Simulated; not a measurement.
# Run report: Hf, single-point calculation

Hf (1 atom in the cell), computed with DFT, PBE, PAW with the program's default frozen-core files, scalar-relativistic, no spin polarisation.

Its volume is 0.49 times that of the source entry. It belongs to a series of runs on one base structure; here: volume scaled by 0.49, to set the pressure. Figures and captions count atoms from 1; the log counts them from 0 in places.

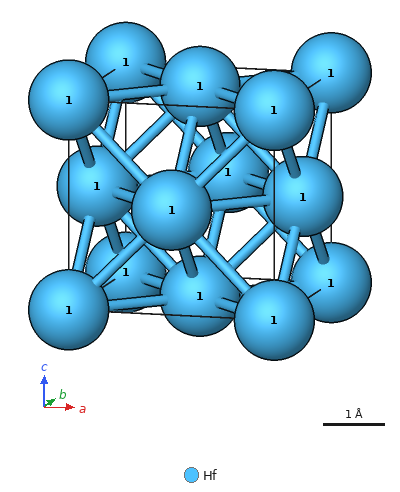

The input geometry (ball-and-stick view of the cell 4 times as large as that of the calculation, set on its symmetry axes, seen slightly off an axis; atoms are numbered from 1 in the order of the input). Near neighbours in the crystal (not all of them lie inside the picture): Hf has 12 Hf at 2.50 Å.

Input
```yaml
crystal:
  lattice:
    - [0.0, 1.7687654661, 1.7687654661]
    - [1.7687654661, 0.0, 1.7687654661]
    - [1.7687654661, 1.7687654661, 0.0]
  atoms:
    - { symbol: Hf, position: [0.0, 0.0, 0.0] }
kpoints:
  mp_grid: { grid: [19, 19, 19] }
scf:
  occupations: { method: fermi_dirac, width: 0.1 }
hamiltonian:
  xc: pbe
  pseudopotentials: { kind: paw }
output:
  forces: true
  stress: true
  eigenvalues: true
```

Launched with:
```bash
dft run input.yaml --threads 1 --pin off --max-ram 3584MiB --backend cpu --events-out ev --progress --plain --runs-dir out
```

Output
```
Engine: dft, x86_64-unknown-linux-gnu
Pseudopotentials: kind: paw
Pseudopotential: Hf, paw, valence charge 26, recommended cutoff 420 eV (normal), Hf.paw
Functional definition: PBE
  parameter kappa = 0.804
  parameter beta = 0.06672455060314922
  exchange = pbe_x(kappa = kappa, mu = beta*pi^2/3)
  correlation = pbe_c(beta = beta)
Crystal: 1 atoms, lattice volume = 11.067 Å³
Basis set: ecut = 420 eV, 181 PW (Γ), exchange–correlation on 36×36×36 points (8 copies of the dense FFT grid, shifted against one another)
Bands: 17, of which v1, the nominal top of the filled ones, is band 13 counted from 1 (12 counted from 0)
Symmetry: 48 space group operations
Space group: Fm-3m (ITA 225), of the structure as read, at distance tolerance 2.2e-5 Å
k-points: 220 of 6859
Non-local potential: Hf, projectors of the file, l = 0: 3, l = 1: 2, l = 2: 2, l = 3: 3
PAW form: soft (Blöchl's): semilocal exchange-correlation on the pseudo side does not see the compensation charge
PAW one-centre angular grid: Hf, 590 points (default); XC on 64 Gauss nodes
Initial density: superposition of atomic densities (neutral atoms: chi_scale 0, normalization atom), corrected by the library's trained network
Initial wavefunctions: pseudopotential atomic-orbital guess
Functional: x = pbe(κ = 0.804, μ = 0.2195149727645171), c = pbe(β = 0.06672455060314922)
SCF iter   1: F=—  HF=-15716.323799 eV  |F-HF|=—  |Δ(HF+E_count)|=         —  Δρ=7.71e-2  dr2=4.07e-1  ethr=1.77e-3  ⟨swp⟩=5.2  Hψ=18555  notcnv=0
preconditioner: auto → none  [metal: Δε(μ)=0.041 eV  Ē_g=21.679 eV  σ=0.100 eV  W_gap=0.10  n_scr=8 (ndim 8)  ℏωp=54.7 eV  f_vac=0.000  D(μ)=0.54/eV (n_scr^D=0)  sad-step TF]
SCF iter   2: F=—  HF=-15716.229247 eV  |F-HF|=—  |Δ(HF+E_count)|=   9.46e-2  Δρ=4.63e-2  dr2=1.61e-1  ethr=1.57e-3  ⟨swp⟩=2.9  Hψ=7789  notcnv=0
SCF iter   3: F=—  HF=-15716.196010 eV  |F-HF|=—  |Δ(HF+E_count)|=   3.32e-2  Δρ=1.81e-2  dr2=2.33e-2  ethr=6.19e-4  ⟨swp⟩=2.0  Hψ=7183  notcnv=0
SCF iter   4: F=—  HF=-15716.161097 eV  |F-HF|=—  |Δ(HF+E_count)|=   3.49e-2  Δρ=1.83e-3  dr2=1.08e-4  ethr=8.95e-5  ⟨swp⟩=2.0  Hψ=8164  notcnv=0
SCF iter   5: F=—  HF=-15716.161943 eV  |F-HF|=—  |Δ(HF+E_count)|=   8.46e-4  Δρ=3.92e-4  dr2=1.19e-5  ethr=4.15e-7  ⟨swp⟩=2.4  Hψ=7348  notcnv=0
SCF iter   6: F=—  HF=-15716.161925 eV  |F-HF|=—  |Δ(HF+E_count)|=   1.81e-5  Δρ=1.69e-5  dr2=7.12e-9  ethr=3.85e-10  ⟨swp⟩=6.7  Hψ=25892  notcnv=0
SCF iter   7: F=-15716.161925 eV  HF=-15716.161925 eV  |F-HF|=1.82e-12  |Δ(HF+E_count)|=   3.51e-8  Δρ=9.20e-7  dr2=1.64e-11  ethr=2.74e-11  ⟨swp⟩=2.9  Hψ=14881  notcnv=0
SCF 1 converged in 7 iterations: F = -15716.161925 eV  dr2 = 1.64e-11
  greatest PAW one-centre occupation: 0.998 electrons in one spin orbital (limit 2), on the Hf atom at site 0 (counted from 0), in its partial waves of l = 0
SCF converged after 7 iterations
Free energy (F): -15716.161925 eV
Harris-Foulkes:  -15716.161925 eV  (|F-HF|=1.82e-12)
Internal energy: -15716.145265 eV  (E = F + TS)
E sigma→0 (E₀):  -15716.153595 eV
Entropy (-TS):   -0.016660 eV (-16.660 meV/atom)
Fermi energy:    41.290184 eV
--- Per-component energies (eV) ---
  E_band       = 600.404742
  E_kinetic    = 466.367838
  E_local      = -3025.264770  (includes V_loc(G=0)·N_el)
  E_nonlocal   = -1239.275065
  E_hartree    = 1642.052530
  E_xc         = -313.618707
  E_vxc        = -284.197874  (∫ρ·V_xc dr)
  E_paw        = -6938.365770  (= ΣΔE_a)
  E_vpaw       = 1398.669343  (= ΣTr[D̂ρ^β])
  E_aug_tail   = -0.000001  (compensation charges beyond the density's cutoff)
  E_ewald      = -6308.041320
  E_smearing   = -0.016660  (= −TS)
  E_closure    = -0.000000  (closes the sum)
  Σ components = -15716.161925   (vs F -15716.161925, Δ=0.00e0)
--- Forces (eV/Å), atoms counted from 1 ---
  atom   1  Hf     0.00000000     0.00000000     0.00000000
  max |Σ_I F_I| component: 3.29e-31 eV/Å
--- Stress (GPa, compression-positive) ---
      252.940189       0.000000      -0.000000
        0.000000     252.940189      -0.000000
        0.000000       0.000000     252.940189
  P = ⅓ Tr σ = 252.9402 GPa (2529.402 kbar)
--- Band table (eV; the first three rows and the last of 220) ---
  k-point 0: bands = ["-20.8959", "13.4404", "13.4404", "13.4404", "29.7764", "30.0986", "30.0986", "30.0986", "30.5535", "30.5535", "30.5535", "33.0914", "42.0446", "42.0446", "42.0446", "48.4093", "48.4093"]
  k-point 1: bands = ["-20.8697", "13.2305", "13.4190", "13.4190", "29.7837", "30.0943", "30.1052", "30.1052", "30.5384", "30.5384", "30.5540", "33.3509", "41.8739", "42.1614", "42.1614", "48.2429", "48.2429"]
  k-point 2: bands = ["-20.7934", "12.6490", "13.3576", "13.3576", "29.8055", "30.0833", "30.1244", "30.1244", "30.4969", "30.4969", "30.5553", "34.0480", "41.4820", "42.4677", "42.4677", "47.8565", "47.8565"]
  k-point 219: bands = ["-19.4998", "9.3200", "9.5323", "11.1001", "30.1095", "30.1290", "30.1566", "30.2908", "30.3249", "30.3530", "30.4169", "37.0013", "40.4693", "41.6296", "45.6404", "55.0324", "59.9154"]
```

Summary

| quantity | value |
| --- | --- |
| outcome | converged |
| space group (tolerance 0.01 Å) | Fm-3m (225) |
| electrons treated | 26 |
| free energy | −15716.1619 eV |
| Fermi energy | 41.290 eV |
| pressure | 252.94 GPa |
| largest force (length of the vector) | under 0.001 eV/Å |
| hardware | 1 thread of Intel Xeon @ 2.50GHz (Skylake/Cascade Lake), 32 GiB of memory available, shared host |
| wall time | 3.9 s |
| peak memory | 0.38 GiB |

Remarks

Spin–orbit coupling is left out, which matters for Hf. The cell is under a pressure of 253 GPa at this level, so it is not at its equilibrium volume.
